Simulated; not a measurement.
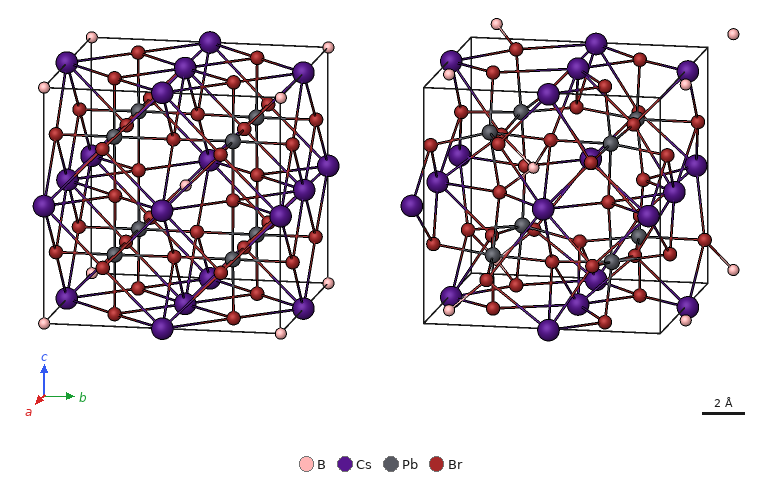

Two geometries of a defect cell of composition B2Cs6Pb8Br24, drawn at one scale. One is the start of a relaxation, the other its converged end. The picture is a ball-and-stick view of the cell of the calculation (origin shifted), seen slightly off an axis.

All numbers below come from DFT, PBEsol, PAW, plane waves. Settings: plane-wave cutoff 420 eV; k-point mesh 1 × 1 × 1; mesh shifted by (0.25, 0.25, 0.25); no spin polarisation; atoms relaxed in a fixed cell; force threshold 0.03 eV/Å; at most 80 steps.

**Which geometry has the lower energy?**

The right one is the relaxed one. The atom that moves furthest is a B atom (1.96 Å along [2 −3 2]). Largest moves by element: B 1.96 Å, Br 0.95 Å, Cs 0.68 Å, Pb 0.31 Å. The cell doesn't change. Among the contacts that change: B–Br 4.111 → 2.357 Å, B–Br 4.180 → 2.439 Å, B–Br 4.109 → 2.387 Å, B–Br 4.132 → 2.442 Å. New near contacts form: B–Br (4.11 → 2.36 Å), B–Br (4.11 → 2.39 Å), B–Br (4.11 → 2.44 Å), B–Br (4.13 → 2.44 Å). Near contacts open: Br–Cs (4.17 → 5.57 Å), Br–Cs (4.18 → 5.54 Å). Bond angles that change, for instance: Pb–Br–Pb 179.3° → 144.5°, Pb–Br–Pb 179.4° → 145.7°, Pb–Br–Pb 179.3° → 146.6°. After 32 geometry steps the energy has fallen by 5.166 eV per cell of the calculation. The largest force component goes from 0.23 to 0.029 eV/Å.

Timing: the run behind this (40 atoms in its input, 3 SCF iterations) needed 41 s of wall time on one NVIDIA GB300 GPU, with 8 threads of Arm Neoverse V2. Command: `dft run in.yaml --threads 8 --pin off --max-ram 118750MiB --runs-dir r --events-out ev --progress --plain --backend cuda --devices 0,`. The host was shared, and the program was a development build.
